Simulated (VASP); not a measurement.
**AgF: band edges, masses and strain**

Aim: the gap of AgF, the masses at its band edges and their response to strain. The cell is generated by rule, not measured, and may not be a known phase.

Calculated with VASP 6.6.1; PBE; plane waves and PAW (Ag, F), in the first sound run; inputs show where later runs differ.

The structure was built from a prototype and need not be the compound's stable phase.

## 1. The starting structure

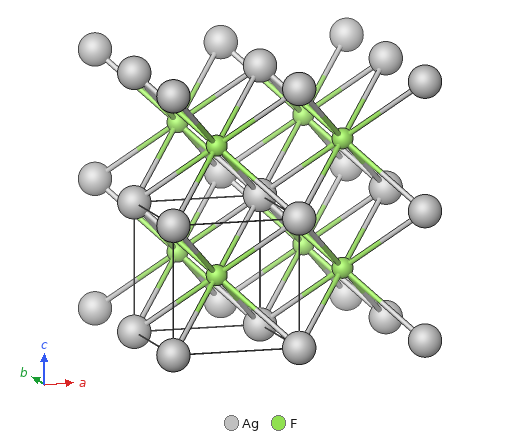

The cell as given, slightly off an axis (silver light grey, fluorine green). 2×2×2 cells are drawn. Some periodic images of atoms are drawn too.

Coordinates:

```xyz
2
Lattice="3.0068 0.0000 0.0000 0.0000 3.0068 0.0000 0.0000 0.0000 3.0068" Properties=species:S:1:pos:R:3 pbc="T T T"
Ag    0.0000    0.0000    0.0000
F     1.5034    1.5034    1.5034
```

## 2. Relaxation of the atoms

The cell is kept as given; the atoms are relaxed first, so that no residual force shifts the band edges.

Input file INCAR:

```
SYSTEM = AgF
PREC = Accurate
ENCUT = 520
EDIFF = 1E-06
NELM = 100
ISMEAR = 0
SIGMA = 0.02
LREAL = .FALSE.
ALGO = Normal
GGA = PE
NBANDS = 15
LORBIT = 11
LWAVE = .FALSE.
LCHARG = .FALSE.
KPAR = 4
IBRION = 2
NSW = 40
ISIF = 2
EDIFFG = -0.005
```

Input file POSCAR:

```
AgF
1.0
    3.0068400000      0.0000000000      0.0000000000
    0.0000000000      3.0068400000      0.0000000000
    0.0000000000      0.0000000000      3.0068400000
Ag F
1 1
Direct
    0.0000000000      0.0000000000      0.0000000000
    0.5000000000      0.5000000000      0.5000000000
```

Input file KPOINTS:

```
Automatic mesh
0
Gamma
10 10 10
0 0 0
```

The projector-augmented-wave data sets are Ag and F (PBE family, release 64).

Started as:

```console
> mpirun -np 4 vasp_std
```

The program printed:

```text
[banner, memory and clock lines left out]
running    4 mpi-ranks, on    1 nodes
 distrk:  each k-point on    1 cores,    4 groups
 distr:  one band on    1 cores,    1 groups

 POSCAR found type information on POSCAR AgF
 POSCAR found :  2 types and       2 ions
 LDA part: xc-table for (Slater+PW92), standard interpolation
 POSCAR, INCAR and KPOINTS ok, starting setup
 FFT: planning ... GRIDC
 FFT: planning ... GRID_SOFT
 FFT: planning ... GRID
 WAVECAR not read
 entering main loop
       N       E                     dE             d eps       ncg     rms          rms(c)
DAV:   1     0.989788467516E+02    0.98979E+02   -0.98905E+03  1752   0.116E+03
DAV:   2    -0.486384622427E+01   -0.10384E+03   -0.95592E+02  1939   0.268E+02
DAV:   3    -0.730874150024E+01   -0.24449E+01   -0.24391E+01  1960   0.436E+01
DAV:   4    -0.731715448535E+01   -0.84130E-02   -0.84128E-02  2072   0.270E+00
DAV:   5    -0.731720637767E+01   -0.51892E-04   -0.51892E-04  1960   0.216E-01    0.612E+00
DAV:   6    -0.644847516784E+01    0.86873E+00   -0.25336E+00  1827   0.210E+01    0.481E+00
DAV:   7    -0.638058983583E+01    0.67885E-01   -0.21502E-01  1694   0.711E+00    0.257E+00
DAV:   8    -0.636740209305E+01    0.13188E-01   -0.91551E-02  1862   0.311E+00    0.718E-01
DAV:   9    -0.636496982032E+01    0.24323E-02   -0.60566E-03  1848   0.105E+00    0.642E-02
DAV:  10    -0.636504017524E+01   -0.70355E-04   -0.21522E-04  1827   0.144E-01    0.197E-02
DAV:  11    -0.636504392395E+01   -0.37487E-05   -0.50627E-06  2009   0.209E-02    0.618E-03
DAV:  12    -0.636504431450E+01   -0.39055E-06   -0.32074E-07  1141   0.962E-03
   1 F= -.63650443E+01 E0= -.63649518E+01  d E =-.636504E+01
 curvature:   0.00 expect dE= 0.000E+00 dE for cont linesearch  0.000E+00
 trial: gam= 0.00000 g(F)=  0.000E+00 g(S)=  0.000E+00 ort = 0.000E+00 (trialstep = 0.100E+01)
 search vector abs. value=  0.100E-09
 reached required accuracy - stopping structural energy minimisation
```

Elapsed: 6.8 s, on 4 MPI ranks of AMD EPYC 7R43, shared host; peak memory 0.49 GiB; 24 s of CPU time.

The logs omit lines about the potential files and the build; timing stands in the text.

Parts of OUTCAR (step 2):

```text
ion  position               nearest neighbor table
   1  0.000  0.000  0.000-   2 2.60   2 2.60   2 2.60   2 2.60   2 2.60   2 2.60   2 2.60   2 2.60

  LATTYP: Found a simple cubic cell.
 ALAT       =     3.0068400000

 Subroutine GETGRP returns: Found 48 space group operations
 (whereof 48 operations were pure point group operations)

The static configuration has the point symmetry O_h .

 Found     56 irreducible k-points:

   k-points           NKPTS =     56   k-points in BZ     NKDIM =     56   number of bands    NBANDS=     15

   dimension x,y,z NGX =    24 NGY =   24 NGZ =   24
   dimension x,y,z NGXF=    48 NGYF=   48 NGZF=   48

   ENCUT  =  520.0 eV  38.22 Ry    6.18 a.u.   5.59  5.59  5.59*2*pi/ulx,y,z

   NELECT =      18.0000    total number of electrons

 k-points in reciprocal lattice and weights: Automatic mesh
   0.00000000  0.00000000  0.00000000       0.001
   0.10000000  0.00000000  0.00000000       0.006
   0.20000000  0.00000000  0.00000000       0.006
   0.30000000  0.00000000  0.00000000       0.006
   0.40000000  0.00000000  0.00000000       0.006
   0.50000000  0.00000000  0.00000000       0.003
   0.10000000  0.10000000  0.00000000       0.012
   0.20000000  0.10000000  0.00000000       0.024
   0.30000000  0.10000000  0.00000000       0.024
[...]
0.50000000  0.50000000  0.40000000       0.006
   0.50000000  0.50000000  0.50000000       0.001

 average (electrostatic) potential at core
       1 -72.6142       2 -74.3684

 E-fermi :   3.5894

 k-point     1 :       0.0000    0.0000    0.0000
  band No.  band energies     occupation
    ...
      6       1.1399      2.00000
      7       2.8151      2.00000
      8       2.8151      2.00000
      9       2.8151      2.00000
     10       3.0856      2.00000
     11      20.2976      0.00000
     12      20.2976      0.00000
     13      20.2976      0.00000
     14      20.3113      0.00000
     15      20.3113      0.00000

 k-point     2 :       0.1000    0.0000    0.0000
  band No.  band energies     occupation
    ...
      6       1.3039      2.00000
      7       2.8212      2.00000
      8       2.8842      2.00000
      9       2.8842      2.00000
     10       3.5795      1.51537
     11      18.1322      0.00000
     12      20.2604      0.00000
     13      20.3400      0.00000
     14      20.3400      0.00000
     15      22.2411      0.00000

 k-point     3 :       0.2000    0.0000    0.0000
  band No.  band energies     occupation
    ...
      5       0.9681      2.00000
      6       1.7276      2.00000
      7       2.8373      2.00000
      8       3.0432      2.00000
      9       3.0432      2.00000
     10       4.5797      0.00000
     11      15.7951      0.00000
     12      20.1177      0.00000
     13      20.4203      0.00000
     14      20.4203      0.00000
    ...

  Total        0.3184704      0.3184704      0.3184704     -0.0000000     -0.0000000      0.0000000
  in kB       18.7693241     18.7693241     18.7693241     -0.0000000     -0.0000000      0.0000000
  external PRESSURE =      18.7693241 kB  Pullay stress =       0.0000000 kB

  energy-cutoff  :      520.00
  volume of cell :       27.19
      direct lattice vectors                 reciprocal lattice vectors
     3.006840000  0.000000000  0.000000000     0.332575062  0.000000000  0.000000000
     0.000000000  3.006840000  0.000000000     0.000000000  0.332575062  0.000000000
     0.000000000  0.000000000  3.006840000     0.000000000  0.000000000  0.332575062

 POSITION                                       TOTAL-FORCE (eV/Angst)
 -----------------------------------------------------------------------------------
      0.00000      0.00000      0.00000         0.000000      0.000000      0.000000
      1.50342      1.50342      1.50342         0.000000      0.000000      0.000000
 -----------------------------------------------------------------------------------
    total drift:                                0.000000      0.000000     -0.000000

  FREE ENERGIE OF THE ION-ELECTRON SYSTEM (eV)
  ---------------------------------------------------
  free  energy   TOTEN  =        -6.3650443145 eV

  energy  without entropy=       -6.3648593688  energy(sigma->0) =       -6.36495184

 reached required accuracy - stopping structural energy minimisation

 total charge
# of ion       s       p       d       tot
------------------------------------------
    1        0.170   0.125   9.378   9.673
    2        1.746   4.262   0.000   6.009
--------------------------------------------------
tot          1.916   4.388   9.378  15.681

[... 3 further parts left out ...]
```

The run keeps the 48 symmetry operations of its start, so it cannot find a distortion of lower symmetry.

The forces vanish from the start, and no atom moves.

This step gave:

```yaml
scf_cycles: 12
electrons: 18
bands: 15
irreducible_k_points: 56
symmetry_operations: 48
free_energy_toten: -6.365 eV
energy_at_zero_smearing: -6.365 eV
fermi_energy: 3.589 eV
pressure: 1.877 GPa
metallic: yes
```

## 3. Bands on a dense mesh

A dense even mesh and a path are solved together, since either alone can miss a band edge.

Edit INCAR of step 2 so:

```diff
@@ -10,3 +10,3 @@
 GGA = PE
-NBANDS = 15
+NBANDS = 21
 LORBIT = 11
@@ -15,5 +15,2 @@
 KPAR = 4
-IBRION = 2
-NSW = 40
 ISIF = 2
-EDIFFG = -0.005
```

POSCAR is that of step 2.

Input file KPOINTS:

```
Automatic mesh
0
Gamma
14 14 14
0 0 0
```

Input file KPOINTS_OPT:

```
Line mode
24
Line-mode
Reciprocal
  0.00000000   0.00000000   0.00000000 GAMMA
  0.00000000   0.50000000   0.00000000 X

  0.00000000   0.50000000   0.00000000 X
  0.50000000   0.50000000   0.00000000 M

  0.50000000   0.50000000   0.00000000 M
  0.00000000   0.00000000   0.00000000 GAMMA

  0.00000000   0.00000000   0.00000000 GAMMA
  0.50000000   0.50000000   0.50000000 R

  0.50000000   0.50000000   0.50000000 R
  0.00000000   0.50000000   0.00000000 X

  0.50000000   0.50000000   0.00000000 M
  0.50000000   0.50000000   0.50000000 R
```

Started as:

```console
> mpirun -np 4 vasp_std
```

The program printed:

```text
[... set-up lines as in an earlier step ...]
 entering main loop
       N       E                     dE             d eps       ncg     rms          rms(c)
DAV:   1     0.109237941145E+03    0.10924E+03   -0.92045E+03  5072   0.835E+02
DAV:   2    -0.374840186423E+01   -0.11299E+03   -0.10238E+03  5763   0.229E+02
DAV:   3    -0.730252308352E+01   -0.35541E+01   -0.35328E+01  6009   0.396E+01
DAV:   4    -0.731622560297E+01   -0.13703E-01   -0.13701E-01  5683   0.270E+00
DAV:   5    -0.731632123190E+01   -0.95629E-04   -0.95628E-04  5976   0.215E-01    0.612E+00
DAV:   6    -0.644894630117E+01    0.86737E+00   -0.13410E+00  5560   0.150E+01    0.477E+00
DAV:   7    -0.638188658409E+01    0.67060E-01   -0.15170E-01  5680   0.488E+00    0.256E+00
DAV:   8    -0.636744511954E+01    0.14441E-01   -0.83439E-02  5825   0.224E+00    0.714E-01
DAV:   9    -0.636529238794E+01    0.21527E-02   -0.38497E-03  5865   0.650E-01    0.767E-02
DAV:  10    -0.636536425652E+01   -0.71869E-04   -0.14578E-04  5850   0.866E-02    0.273E-02
DAV:  11    -0.636536703052E+01   -0.27740E-05   -0.53011E-06  5810   0.169E-02    0.345E-03
DAV:  12    -0.636536730200E+01   -0.27148E-06   -0.32769E-07  3598   0.566E-03
   1 F= -.63653673E+01 E0= -.63653363E+01  d E =-.619921E-04
 Start KPOINTS_OPT (optional k-point list driver)
k-point batch [1-120\144]
       N       E                     dE             ncg
DAV:   1     0.131492677860E+05   -0.53100E+05     5048
DAV:   2    -0.720804536802E+03   -0.13870E+05     5792
DAV:   3    -0.115643080547E+04   -0.43563E+03     6061
DAV:   4    -0.115821030050E+04   -0.17795E+01     5685
DAV:   5    -0.115822362949E+04   -0.13329E-01     6087
DAV:   6    -0.115822379058E+04   -0.16109E-03     5681
DAV:   7    -0.115822379262E+04   -0.20419E-05     5052
DAV:   8    -0.115822379285E+04   -0.22319E-06     3971
k-point batch [121-144\144]
       N       E                     dE             ncg
DAV:   1     0.598394505958E+05   -0.18188E+05     1008
DAV:   2     0.570563922479E+05   -0.27831E+04     1163
DAV:   3     0.569768951621E+05   -0.79497E+02     1238
DAV:   4     0.569765977000E+05   -0.29746E+00     1178
DAV:   5     0.569765953604E+05   -0.23396E-02     1228
DAV:   6     0.569765953308E+05   -0.29534E-04     1171
DAV:   7     0.569765953305E+05   -0.36821E-06     1020
```

It took 26 s on 4 MPI ranks; peak memory 0.74 GiB.

Parts of OUTCAR (step 3):

```text
The static configuration has the point symmetry O_h .

 Found    120 irreducible k-points:

   k-points           NKPTS =    120   k-points in BZ     NKDIM =    120   number of bands    NBANDS=     21

   NELECT =      18.0000    total number of electrons

 E-fermi :   3.6012

 k-point     1 :       0.0000    0.0000    0.0000
  band No.  band energies     occupation
    ...
      6       1.1433      2.00000
      7       2.8231      2.00000
      8       2.8231      2.00000
      9       2.8231      2.00000
     10       3.0877      2.00000
     11      20.2999      0.00000
     12      20.2999      0.00000
     13      20.2999      0.00000
     14      20.3140      0.00000
     15      20.3140      0.00000
    ...

 k-point     2 :       0.0714    0.0000    0.0000
  band No.  band energies     occupation
    ...
      6       1.2320      2.00000
      7       2.8262      2.00000
      8       2.8595      2.00000
      9       2.8595      2.00000
     10       3.3605      2.00000
     11      18.7773      0.00000
     12      20.2878      0.00000
     13      20.3227      0.00000
     14      20.3227      0.00000
     15      21.7139      0.00000
    ...

  Total        0.3247830      0.3247830      0.3247830      0.0000000     -0.0000000      0.0000000
  in kB       19.1413664     19.1413664     19.1413664      0.0000000     -0.0000000      0.0000000
  external PRESSURE =      19.1413664 kB  Pullay stress =       0.0000000 kB

  FREE ENERGIE OF THE ION-ELECTRON SYSTEM (eV)
  ---------------------------------------------------
  free  energy   TOTEN  =        -6.3653673020 eV

  energy  without entropy=       -6.3653053099  energy(sigma->0) =       -6.36533631

 total charge
# of ion       s       p       d       tot
------------------------------------------
    1        0.168   0.125   9.381   9.673
    2        1.746   4.263   0.000   6.009
--------------------------------------------------
tot          1.914   4.389   9.381  15.683

[... 7 parts as in an earlier step ...]

[... 6 further parts left out ...]
```

This step gave:

```
bands                : 21
irreducible k-points : 120
Fermi energy         : 3.601 eV
pressure             : 1.914 GPa
```

Electronic bands along the path, in eV, zero at the Fermi level; # counts the bands kept:

```
    point     #5     #6     #7     #8     #9    #10
        Γ  -2.46  -0.78  -0.78  -0.78  -0.51  16.70
        X  -0.71  -0.68  -0.22  -0.22   5.29   5.62
        M  -1.97  -1.29  -1.29  -0.29   6.60   9.05
        Γ  -2.46  -0.78  -0.78  -0.78  -0.51  16.70
        R  -0.26   0.01   0.01   0.01   8.36   8.36
        X  -0.71  -0.68  -0.22  -0.22   5.29   5.62
jump to M  -1.97  -1.29  -1.29  -0.29   6.60   9.05
        R  -0.26   0.01   0.01   0.01   8.36   8.36
```

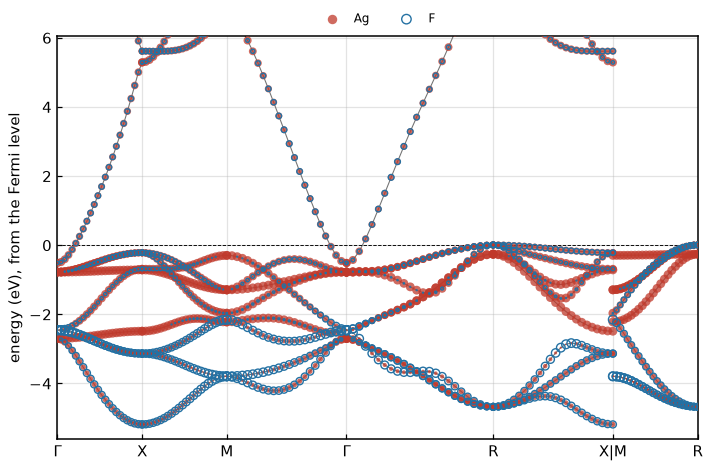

Electronic bands along the path; dots are coloured as in the legend, and their area grows with the weight.

Of the bands kept, 4 cross the Fermi level on this path.

(Part 1 of 2 ends here.)

[Lines on the potential files, build, host, timing and source positions are cut from VASP's logs without a mark.]

[Logs are printed without paths, hosts, clocks, repeated set-up lines and the standing remarks that a program may print on its own settings, such as how far it seeks lower states.]

[Hosts, paths, dates, database ids (printed as entryN), source tags and the programs' standing remarks are cut or masked in the printed files.]

[In band tables of VASP the shares of atoms and orbitals are scaled to a sum of 1 inside the atoms' spheres.]
